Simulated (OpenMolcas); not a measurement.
## Single-point calculation, with input and output: BeH₂ (charge +1) (part 1 of 3)

The run: single-point calculation of BeH₂ (beryllium dihydride), charge +1, multiplicity 2. Method and program: MRACPF/6-31G* (OpenMolcas 26.06).

The geometry is that of the parent species in another charge or spin state. The geometry comes from this level: GFN2-xTB.

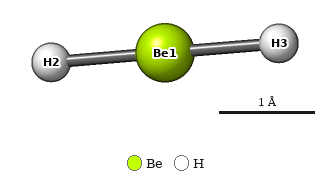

**Figure 1.** The input geometry (ball-and-stick view, seen at a tilt; atoms are numbered from 1 in the order of the input). Sticks mark near contacts. Bond lengths as drawn: Be–H 1.28 Å.

**Input**
```
* BeH2 MR-ACPF
&GATEWAY
BasLib=$CurrDir
Coord=input.xyz
Basis=6-31Gs
Group=NoSym
&SEWARD
&RASSCF
FileOrb=$CurrDir/step2.RasOrb
Spin=2
Nactel=3 0 0
Inactive=1
Ras2=6
OrbListing=Nothing
&MOTRA
LumOrb
Frozen=0
&GUGA
Electrons=5
Spin=2
Inactive=1
Active=6
CIAll=1
&MRCI
ACPF
```

**File input.xyz**
```
3

Be     0.000610    -0.000320     0.000290
H      0.710620     0.942160     0.493580
H     -0.711220    -0.941840    -0.493870
```

Machine: 1 thread of Intel Xeon (Granite Rapids), 64 GiB of memory available, shared host.

Run as:
```bash
export MOLCAS_MEM=1860
pymolcas step9.inp > step9.log
```

**Output**
```
--- Start Module: gateway ---

                                              &GATEWAY

                       available to each process: 1.9 GB of memory, 1 thread

 Basis Set     1 Label: BE.6-31GS
 Basis set is read from library:.
 basistype.tbl is not found

 Basis Set     2 Label: H.6-31GS
 Basis set is read from library:.
 basistype.tbl is not found

++    Symmetry information:
      ---------------------

                    Character Table for C1

                             E
                    a        1  x, y, xy, Rz, z, xz, Ry, yz, Rx, I
--

++    Basis set information:
      ----------------------

      Basis set label: BE.6-31GS.........

      Electronic valence basis set:
      ------------------
      Associated Effective Charge   4.000000 au
      Associated Actual Charge      4.000000 au
      Nuclear Model: Point charge

      Shell  nPrim  nBasis  Cartesian Spherical Contaminant
         s      10       3        X
         p       4       2        X
         d       1       1                 X

      Basis set label: H.6-31GS.........

      Electronic valence basis set:
      ------------------
      Associated Effective Charge   1.000000 au
      Associated Actual Charge      1.000000 au
      Nuclear Model: Point charge

      Shell  nPrim  nBasis  Cartesian Spherical Contaminant
         s       4       2        X
--

++    Molecular structure info:
      -------------------------

                    ************************************************
                    **** Cartesian Coordinates / bohr, angstrom ****
                    ************************************************

     Center  Label                x              y              z                     x              y              z
        1      BE1              0.001153      -0.000605       0.000548              0.000610      -0.000320       0.000290
        2      H2               1.342877       1.780424       0.932731              0.710620       0.942160       0.493580
        3      H3              -1.344011      -1.779820      -0.933279             -0.711220      -0.941840      -0.493870

                    ***************************************
                    *    InterNuclear Distances / bohr    *
                    ***************************************

               1 BE1           2 H2            3 H3
    1 BE1      0.000000
    2 H2       2.416869        0.000000
    3 H3       2.418079        4.834946        0.000000

                    *******************************************
                    *    InterNuclear Distances / angstrom    *
                    *******************************************

               1 BE1           2 H2            3 H3
    1 BE1      0.000000
    2 H2       1.278952        0.000000
    3 H3       1.279592        2.558543        0.000000

                    **************************************
                    *    Valence Bond Angles / degree    *
                    **************************************
                          Atom centers                 Phi
                      2 H2       1 BE1      3 H3       179.90
--

            Nuclear Potential Energy              3.51606755 au

--- Stop Module: gateway /rc=_RC_ALL_IS_WELL_ ---

--- Start Module: seward ---

                                              &SEWARD

                       available to each process: 1.9 GB of memory, 1 thread

               SEWARD will generate:
                  Multipole Moment integrals up to order  2
                  Kinetic Energy integrals
                  Nuclear Attraction integrals (point charge)
                  One-Electron Hamiltonian integrals
                  Velocity integrals
                  Orbital angular momentum around (  0.0008  -0.0004   0.0004 )
                  Velocity quadrupole around (  0.0008  -0.0004   0.0004 )
                  Two-Electron Repulsion integrals

                   Integrals are discarded if absolute value <: 1.00E-14
                   Integral cutoff threshold is set to       <: 1.00E-16

            Nuclear Potential Energy              3.51606755 au

      Basis set specifications :
      Symmetry species         a
      Basis functions           18

--- Stop Module: seward /rc=_RC_ALL_IS_WELL_ ---

--- Start Module: rasscf ---

                                              &RASSCF

                       available to each process: 1.9 GB of memory, 1 thread

      Header of the ONEINT file:
      --------------------------

      OrdInt status: non-squared

      Cartesian coordinates in angstrom:
      -----------------------------------------------------
      No.  Label        X            Y            Z
      -----------------------------------------------------
       1   BE1        0.00061000  -0.00032000   0.00029000
       2   H2         0.71062000   0.94216000   0.49358000
       3   H3        -0.71122000  -0.94184000  -0.49387000
      -----------------------------------------------------
      Nuclear repulsion energy =    3.51606755

++    Wave function specifications:
      -----------------------------

      Number of closed shell electrons           2
      Number of electrons in active shells       3
      Max number of holes in RAS1 space          0
      Max nr of electrons in RAS3 space          0
      Number of inactive orbitals                1
      Number of active orbitals                  6
      Number of secondary orbitals              11
      Spin quantum number                      0.5
      State symmetry                             1
--

++    Orbital specifications:
      -----------------------

      Symmetry species                           1
                                                 a
      Frozen orbitals                            0
      Inactive orbitals                          1
      Active orbitals                            6
      RAS1 orbitals                              0
      RAS2 orbitals                              6
      RAS3 orbitals                              0
      Secondary orbitals                        11
      Deleted orbitals                           0
      Number of basis functions                 18
--

++    CI expansion specifications:
      ----------------------------

      Number of CSFs                            70
      Number of determinants                    90
      Number of root(s) required                 1
      Root chosen for geometry opt.              1
      CI root used                               1

      highest root included in the CI            1
      max. size of the explicit Hamiltonian     70
--

++    Optimization specifications:
      ----------------------------

      RASSCF algorithm: Conventional
      Maximum number of macro iterations       200
      Maximum number of SX iterations          100
      Threshold for RASSCF energy            1.000E-08
      Threshold for max MO rotation          1.000E-01
      Threshold for max BLB element          1.000E-04
      Level shift parameter                  5.000E-01
      Make Quasi-Newton update
--

      The MO-coefficients are taken from the file:
      step2.RasOrb
      Title: RASSCF average (pseudo-natural) orbitals

      Total molecular charge    1.00

      ************************************************************************************************************************
      *                                            Wave function control section                                             *
      ************************************************************************************************************************

                                         RASSCF iterations: Energy and convergence statistics
                                         ----------------------------------------------------

          iter iter root      energy       change     param      element    value   shift minimum  type update hh:mm:ss
 Nr of preliminary CI iterations:   1
        1   1    3    1   -15.37025673    0.00E+00  -4.66E-05    1   7 1  8.30E-06   0.00   0.00    SX    NO    0:00:00
        2   1    3    1   -15.37025673   -1.05E-10  -2.96E-05    1   7 1  9.24E-07   0.00   0.00    SX    NO    0:00:00
        3   1    3    1   -15.37025673   -2.78E-11  -1.84E-05    2  10 1  2.71E-07   0.00   0.00    SX    NO    0:00:00
        4   1    3    1   -15.37025673   -1.16E-11   1.14E-05    6  11 1 -1.07E-07   0.00   0.00    SX    NO    0:00:00
      Convergence after  4 iterations
        5   1    3    1   -15.37025673   -5.88E-12   1.14E-05    2  12 1  8.49E-08   0.00   0.00    SX    NO    0:00:00

      ************************************************************************************************************************
                                                      Wave function printout:
                       occupation of active orbitals, and spin coupling of open shells (u,d: Spin up or down)
      ************************************************************************************************************************

      Note: transformation to natural orbitals
      has been made, which may change the order of the CSFs.

      printout of CI-coefficients larger than  0.05 for root  1
      energy=     -15.370257
      conf/sym  111111     Coeff  Weight
             1  2u0000  -0.97709 0.95471
            13  ud00u0   0.14979 0.02244
            28  uu00d0   0.08718 0.00760
            48  0u0020  -0.07179 0.00515

      Natural orbitals and occupation numbers for root  1
      sym 1:   1.942596   0.999359   0.005548   0.005548   0.042508   0.004441

      ************************************************************************************************************************
      *                                                    Final results                                                     *
      ************************************************************************************************************************

++    Final optimization conditions:
      ------------------------------

      Average CI energy                             -15.37025673
      RASSCF energy for state  1                    -15.37025673
      Super-CI energy                                -0.00000000
      RASSCF energy change                           -0.00000000
      Max change in MO coefficients              -1.691E-05
      Max non-diagonal density matrix element     1.141E-05
      Maximum BLB matrix element                  8.488E-08
      (orbital pair   2,  12 in symmetry   1)
      Norm of electronic gradient            2.580E-07
--

      Final state energy(ies):
      ------------------------

::    RASSCF root number  1 Total energy:    -15.37025673
      Von Neumann Entropy (Root   1) =  0.72574

      Mulliken population analysis for root number:  1
      -----------------------------------------------

++    Molecular charges:
      ------------------

      Mulliken charges per centre
      ---------------------------

                BE1     H2      H3
      Total    3.4349  0.7921  0.7730

      N-E      0.5651  0.2079  0.2270

      Total electronic charge=    5.000000

      Total            charge=    1.000000
--

      Expectation values of various properties for root number:  1
      -----------------------------------------------------------

++    Molecular properties:
      ---------------------

      Charge (e):
                      =    1.0000
      Dipole Moment (debye):
      Origin of the operator (angstrom)=    0.0004   -0.0002    0.0002
                   X= -3.5091E-01               Y= -4.6827E-01               Z= -2.4409E-01           Total=  6.3403E-01
      Center of Charge (angstrom)
                     X=   -0.07261405               Y=   -0.09772329               Z=   -0.05060738
      Quadrupole Moment (debye*angstrom):
      Origin of the operator (angstrom)=    0.0004   -0.0002    0.0002
                  XX= -3.7441E+00              XY=  9.0717E-01              XZ=  4.7553E-01              YY= -3.2270E+00
                  YZ=  6.2999E-01              ZZ= -4.0986E+00
      In traceless form (debye*angstrom)
                  XX= -8.1288E-02              XY=  1.3608E+00              XZ=  7.1330E-01              YY=  6.9434E-01
                  YZ=  9.4499E-01              ZZ= -6.1306E-01
--

      Mulliken spin population analysis for root number:  1
      ---------------------------------------------------

++    Molecular charges:
      ------------------

      Mulliken spin population per centre
      ---------------------------

                BE1     H2      H3
      Total    0.2576  0.3060  0.4364

      Total electronic spin=    1.000000
--

      Average orbitals are written to the RASORB file
      Natural orbitals for root   1 are written to the RASORB.1 file
      Spin density orbitals for root   1 are written to the SPDORB.1 file

--- Stop Module: rasscf /rc=_RC_ALL_IS_WELL_ ---

--- Start Module: motra ---

                                               &MOTRA

                       available to each process: 1.9 GB of memory, 1 thread

      *** WARNING: Default frozen orbitals is overwritten by user input.
      *** Default values:   1

      Header of the integral files:

      Header of MO coefficients source file:
      * RASSCF average (pseudo-natural) orbitals
```

The OpenMolcas run behind this (3 atoms in its input) took 1.5 s on one thread of Intel Xeon 6975P-C (Granite Rapids). The machine was shared, so the time is rough.
